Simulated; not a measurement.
Run report: SiH₂F (charge −1), geometry relaxation

The run: geometry relaxation of SiH₂F, charge −1, SMILES F[SiH2-]. Method and program: RHF-MP2, frozen core/def2-TZVPD.

Figures and captions count atoms from 1; the log counts them from 0 in places.

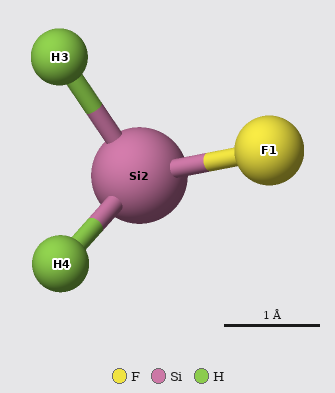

**Figure 1.** The structure as given in the input (ball-and-stick view, seen at a tilt; atoms are numbered from 1 in the order of the input).

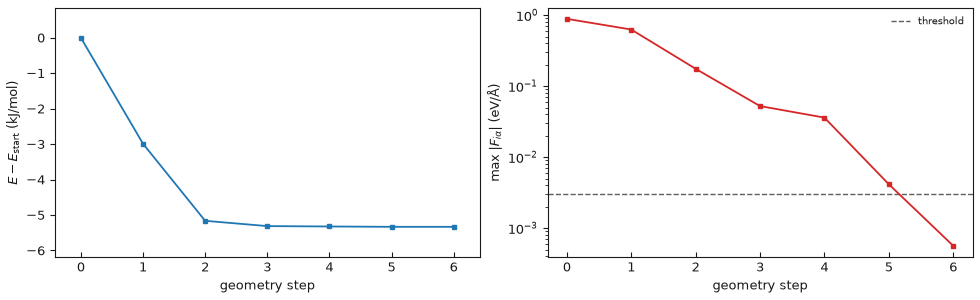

**Figure 2.** Progress of the relaxation, step by step (the first geometry is step 0 here and step 1 in the log).

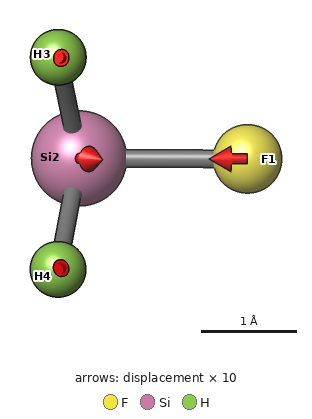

**Figure 3.** The starting structure with the displacements as red arrows, magnified 10 times (ball-and-stick view, seen at a tilt). The two geometries are laid on each other by the best rigid fit. Over 6 geometry steps the energy falls by 5.33 kJ/mol. The largest force component goes from 0.89 to 0.00056 eV/Å. The atom that moves furthest after the best rigid fit is F1 (0.042 Å). Largest moves by element: F 0.042 Å, Si 0.040 Å, H 0.019 Å. Distances before and after: F1–Si2 1.775 → 1.706 Å, Si2–H3 1.576 → 1.544 Å. Among the angles that change: H3–Si2–H4 90.3° → 92.5°. (Atoms are counted from 1 in the order of the input.)

The input that produced these results follows, with the program's output.

**Input file**
```yaml
crystal:
  periodic: [false, false, false]
  atoms:
    - { symbol: F, position_ang: [1.279237, 0.717889, -0.407092] }
    - { symbol: Si, position_ang: [-0.086827, -0.41126, -0.49982] }
    - { symbol: H, position_ang: [-1.200355, 0.621322, -0.078982] }
    - { symbol: H, position_ang: [0.007945, -0.927951, 0.985884] }
total_charge: -1
basis:
  gaussian: { orbitals: def2-TZVPD }
hamiltonian:
  xc: hf
output:
  forces: true
correlation:
  method: mp2
relax:
  f_tol: 0.003
  max_steps: 120
```

Command:
```bash
dft run input.yaml --threads 1 --pin off --max-ram 2560MiB --backend cpu --events-out ev --progress --plain --runs-dir out
```

**Log**
```
The last accepted step is kept in [file] (removed where the run ends without a failure and the disk answers)
Engine: dft, x86_64-unknown-linux-gnu
Functional definition: HF
  exchange = exact_x
  correlation = 0
these checks for a lower state are left out or cut short: cluster_reference
723 factors; integrals over basis functions are off by at most 4.9e-4 eV
mean field evaluation 1: about -10600.4595 eV, gradient 2.4e1 eV
mean field evaluation 2: about -10600.4604 eV, gradient 2.4e1 eV
mean field evaluation 4: about -10601.7903 eV, gradient 1.9e0 eV
mean field evaluation 8: about -10601.8186 eV, gradient 7.8e-4 eV
mean field -10601.81860862 eV, -389.6096476961 hartree, gradient 1.8e-6 eV, S^2 0.000000; 0 other end points of the search recorded, 0 dependent functions left out
6 core orbitals not correlated: weight in the atoms' cores, before any rotation towards them, 1.000 or more for the frozen orbitals, at most 0.000 for the correlated occupied ones
reference -10601.81860862 eV, -389.6096476961 hartree; 7, 7 occupied and 88, 88 virtual orbitals, 723 factors
second order -10.58637683 eV of doubles, -0.00000000 eV of singles
the calculation of the forces begins
relax step   1: F+E_penalty+E_count = -10612.40498545 eV  Δ(F+E_penalty+E_count) = +0.000e0 eV  max|allowed force component| = 8.886e-1 eV/Å  Δτ_max = 0.0000 Å  (44 SCF iters, accepted)
these checks for a lower state are left out or cut short: starts, cluster_reference, orbital_swaps, neighbouring_geometries, increment
723 factors; integrals over basis functions are off by at most 4.8e-4 eV
mean field evaluation 16: about -10601.8746 eV, gradient 1.6e-2 eV
mean field -10601.87553659 eV, -389.6117397604 hartree, gradient 2.4e-6 eV, S^2 0.000000; 0 other end points of the search recorded, 0 dependent functions left out
6 core orbitals not correlated: weight in the atoms' cores, before any rotation towards them, 1.000 or more for the frozen orbitals, at most 0.000 for the correlated occupied ones
reference -10601.87553659 eV, -389.6117397604 hartree; 7, 7 occupied and 88, 88 virtual orbitals, 723 factors
second order -10.56042079 eV of doubles, -0.00000000 eV of singles
the calculation of the forces begins
relax step   2: F+E_penalty+E_count = -10612.43595738 eV  Δ(F+E_penalty+E_count) = -3.097e-2 eV  max|allowed force component| = 6.285e-1 eV/Å  Δτ_max = 0.0437 Å  (40 SCF iters, accepted)
these checks for a lower state are left out or cut short: starts, cluster_reference, orbital_swaps, neighbouring_geometries, increment
723 factors; integrals over basis functions are off by at most 5.2e-4 eV
mean field evaluation 32: about -10601.9256 eV, gradient 2.7e-6 eV
mean field -10601.92556741 eV, -389.6135783592 hartree, gradient 2.7e-6 eV, S^2 0.000000; 0 other end points of the search recorded, 0 dependent functions left out
6 core orbitals not correlated: weight in the atoms' cores, before any rotation towards them, 1.000 or more for the frozen orbitals, at most 0.000 for the correlated occupied ones
reference -10601.92556741 eV, -389.6135783592 hartree; 7, 7 occupied and 88, 88 virtual orbitals, 723 factors
second order -10.53292233 eV of doubles, -0.00000000 eV of singles
the calculation of the forces begins
relax step   3: F+E_penalty+E_count = -10612.45848975 eV  Δ(F+E_penalty+E_count) = -2.253e-2 eV  max|allowed force component| = 1.758e-1 eV/Å  Δτ_max = 0.0358 Å  (39 SCF iters, accepted)
these checks for a lower state are left out or cut short: starts, cluster_reference, orbital_swaps, neighbouring_geometries, increment
723 factors; integrals over basis functions are off by at most 5.3e-4 eV
mean field -10601.92960905 eV, -389.6137268866 hartree, gradient 8.4e-6 eV, S^2 0.000000; 0 other end points of the search recorded, 0 dependent functions left out
6 core orbitals not correlated: weight in the atoms' cores, before any rotation towards them, 1.000 or more for the frozen orbitals, at most 0.000 for the correlated occupied ones
reference -10601.92960905 eV, -389.6137268866 hartree; 7, 7 occupied and 88, 88 virtual orbitals, 723 factors
second order -10.53042984 eV of doubles, -0.00000000 eV of singles
the calculation of the forces begins
relax step   4: F+E_penalty+E_count = -10612.46003889 eV  Δ(F+E_penalty+E_count) = -1.549e-3 eV  max|allowed force component| = 5.244e-2 eV/Å  Δτ_max = 0.0075 Å  (34 SCF iters, accepted)
these checks for a lower state are left out or cut short: starts, cluster_reference, orbital_swaps, neighbouring_geometries, increment
723 factors; integrals over basis functions are off by at most 5.3e-4 eV
mean field -10601.93050195 eV, -389.6137597000 hartree, gradient 2.1e-6 eV, S^2 0.000000; 0 other end points of the search recorded, 0 dependent functions left out
6 core orbitals not correlated: weight in the atoms' cores, before any rotation towards them, 1.000 or more for the frozen orbitals, at most 0.000 for the correlated occupied ones
reference -10601.93050195 eV, -389.6137597000 hartree; 7, 7 occupied and 88, 88 virtual orbitals, 723 factors
second order -10.52964971 eV of doubles, -0.00000000 eV of singles
the calculation of the forces begins
relax step   5: F+E_penalty+E_count = -10612.46015166 eV  Δ(F+E_penalty+E_count) = -1.128e-4 eV  max|allowed force component| = 3.608e-2 eV/Å  Δτ_max = 0.0064 Å  (33 SCF iters, accepted)
these checks for a lower state are left out or cut short: starts, cluster_reference, orbital_swaps, neighbouring_geometries, increment
723 factors; integrals over basis functions are off by at most 5.3e-4 eV
mean field -10601.93067374 eV, -389.6137660133 hartree, gradient 1.4e-6 eV, S^2 0.000000; 0 other end points of the search recorded, 0 dependent functions left out
6 core orbitals not correlated: weight in the atoms' cores, before any rotation towards them, 1.000 or more for the frozen orbitals, at most 0.000 for the correlated occupied ones
reference -10601.93067374 eV, -389.6137660133 hartree; 7, 7 occupied and 88, 88 virtual orbitals, 723 factors
second order -10.52957652 eV of doubles, -0.00000000 eV of singles
the calculation of the forces begins
relax step   6: F+E_penalty+E_count = -10612.46025026 eV  Δ(F+E_penalty+E_count) = -9.860e-5 eV  max|allowed force component| = 4.157e-3 eV/Å  Δτ_max = 0.0029 Å  (33 SCF iters, accepted)
these checks for a lower state are left out or cut short: starts, cluster_reference, orbital_swaps, neighbouring_geometries, increment
723 factors; integrals over basis functions are off by at most 5.3e-4 eV
mean field evaluation 64: about -10601.9305 eV, gradient 4.9e-6 eV
mean field -10601.93051860 eV, -389.6137603118 hartree, gradient 4.9e-6 eV, S^2 0.000000; 0 other end points of the search recorded, 0 dependent functions left out
6 core orbitals not correlated: weight in the atoms' cores, before any rotation towards them, 1.000 or more for the frozen orbitals, at most 0.000 for the correlated occupied ones
reference -10601.93051860 eV, -389.6137603118 hartree; 7, 7 occupied and 88, 88 virtual orbitals, 723 factors
second order -10.52973428 eV of doubles, -0.00000000 eV of singles
the calculation of the forces begins
relax step   7: F+E_penalty+E_count = -10612.46025287 eV  Δ(F+E_penalty+E_count) = -2.615e-6 eV  max|allowed force component| = 5.653e-4 eV/Å  Δτ_max = 0.0005 Å  (26 SCF iters, accepted)
these checks for a lower state are left out or cut short: cluster_reference
723 factors; integrals over basis functions are off by at most 5.3e-4 eV
mean field -10601.93051860 eV, -389.6137603118 hartree, gradient 4.9e-6 eV, S^2 0.000000; 1 other end points of the search recorded, 0 dependent functions left out
6 core orbitals not correlated: weight in the atoms' cores, before any rotation towards them, 1.000 or more for the frozen orbitals, at most 0.000 for the correlated occupied ones
reference -10601.93051860 eV, -389.6137603118 hartree; 7, 7 occupied and 88, 88 virtual orbitals, 723 factors
second order -10.52973428 eV of doubles, -0.00000000 eV of singles
the calculation of the forces begins
Total energy: -10612.46025287 eV, -390.0007209092 hartree
Atom 0 at     1.245370     0.693223    -0.404550 Å, force     0.000243     0.000265     0.000110 eV/Å
Atom 1 at    -0.076265    -0.384189    -0.472419 Å, force    -0.000565    -0.000293     0.000215 eV/Å
Atom 2 at    -1.187363     0.618401    -0.092773 Å, force     0.000533    -0.000462     0.000165 eV/Å
Atom 3 at     0.018257    -0.927436     0.969732 Å, force    -0.000210     0.000490    -0.000490 eV/Å
Dipole moment:     0.244065     0.261796     0.103948 e Å
Checks for a lower state left out: cluster_reference
```

**Trajectory as extended XYZ (Å, eV, eV/Å), 7 frames, from step=1 to step=7**
```
4
Properties=species:S:1:pos:R:3:forces:R:3 step=1 energy=-10612.40498
F     1.2792    0.7179   -0.4071   -0.7779  -0.6726  -0.0959
Si   -0.0868   -0.4113   -0.4998    0.5083   0.8886   0.7161
H    -1.2004    0.6213   -0.0790    0.2600  -0.2686  -0.1997
H     0.0079   -0.9280    0.9859    0.0096   0.0526  -0.4205
4
Properties=species:S:1:pos:R:3:forces:R:3 step=2 energy=-10612.43596
F     1.2709    0.7093   -0.4101   -0.6285  -0.4709   0.0280
Si   -0.0941   -0.3909   -0.4619    0.5375   0.4150  -0.0061
H    -1.2058    0.6324   -0.1081    0.1473  -0.1027   0.0788
H     0.0290   -0.9509    0.9801   -0.0564   0.1585  -0.1007
4
Properties=species:S:1:pos:R:3:forces:R:3 step=3 energy=-10612.45849
F     1.2407    0.6940   -0.3982   -0.0649  -0.0774  -0.0389
Si   -0.0856   -0.3892   -0.4691    0.1758   0.0897  -0.0691
H    -1.1833    0.6243   -0.1002   -0.0631   0.0037   0.0472
H     0.0282   -0.9291    0.9674   -0.0478  -0.0160   0.0608
4
Properties=species:S:1:pos:R:3:forces:R:3 step=4 energy=-10612.46004
F     1.2429    0.6931   -0.4018   -0.0078  -0.0183  -0.0178
Si   -0.0793   -0.3863   -0.4720    0.0524   0.0291  -0.0172
H    -1.1850    0.6201   -0.0947   -0.0283   0.0023   0.0122
H     0.0215   -0.9269    0.9686   -0.0164  -0.0131   0.0228
4
Properties=species:S:1:pos:R:3:forces:R:3 step=5 energy=-10612.46015
F     1.2474    0.6936   -0.4063   -0.0144  -0.0008   0.0152
Si   -0.0757   -0.3825   -0.4705    0.0031  -0.0224  -0.0361
H    -1.1887    0.6175   -0.0929    0.0041   0.0136   0.0091
H     0.0171   -0.9286    0.9698    0.0072   0.0096   0.0119
4
Properties=species:S:1:pos:R:3:forces:R:3 step=6 energy=-10612.46025
F     1.2452    0.6932   -0.4045    0.0024   0.0019   0.0000
Si   -0.0763   -0.3842   -0.4724   -0.0042  -0.0008   0.0035
H    -1.1875    0.6187   -0.0930    0.0034  -0.0037   0.0005
H     0.0186   -0.9277    0.9699   -0.0016   0.0027  -0.0040
4
Properties=species:S:1:pos:R:3:forces:R:3 step=7 energy=-10612.46025
F     1.2454    0.6932   -0.4046    0.0002   0.0003   0.0001
Si   -0.0763   -0.3842   -0.4724   -0.0006  -0.0003   0.0002
H    -1.1874    0.6184   -0.0928    0.0005  -0.0005   0.0002
H     0.0183   -0.9274    0.9697   -0.0002   0.0005  -0.0005
```

**Summary**

- outcome: converged
- total energy: −10612.4603 eV
- mean-field energy: −10601.9305 eV
- largest force (length of the vector) at the end: 0.001 eV/Å
- hardware: 1 thread of AMD EPYC (Zen 4), 10 GiB of memory available, shared host
- wall time: 10 s
- peak memory: 0.19 GiB
